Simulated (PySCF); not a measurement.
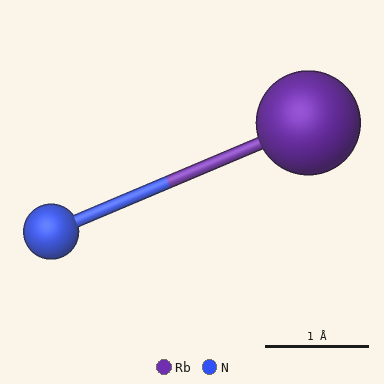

A diatomic species, drawn at its CCSD(T)/STO-3G (ROHF) bond length. State: neutral, triplet. Singly occupied orbitals: π↑↑. Program: PySCF 2.14.0; non-relativistic.

Give the equilibrium distance and the harmonic wavenumber with CCSD(T)/STO-3G (ROHF); HF/STO-3G (ROHF); LDA/STO-3G (UKS); TPSS/STO-3G (UKS); revPBE/STO-3G (UKS).

The species is RbN.

```tsv
level	r_e (Å)	ω_e (cm⁻¹)
CCSD(T)/STO-3G (ROHF)	2.727	358
HF/STO-3G (ROHF)	2.608	508
LDA/STO-3G (UKS)	2.661	404
TPSS/STO-3G (UKS)	2.681	406
revPBE/STO-3G (UKS)	2.705	388
```

The run warned: fragment energies failed; large T1 diagnostic. The determinant isn't a pure spin state (⟨S²⟩ up to 2.20).
